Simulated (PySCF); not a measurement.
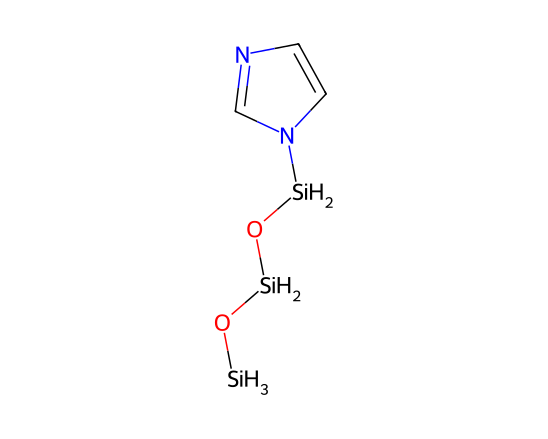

The picture comes from a calculation with PySCF.

A structural formula.

Give its SMILES.

[SiH3]O[SiH2]O[SiH2]n1ccnc1

Give the formula, hydrogens included.

C3H10N2O2Si3.

An optimisation with GFN2-xTB gave a structure of which point group?

C1. Other conformers may differ.

Timing: the PBE0/pcSseg-1 NMR shielding run behind this (20 atoms in its input) took 61 s (wall time) on one thread (processor not recorded).
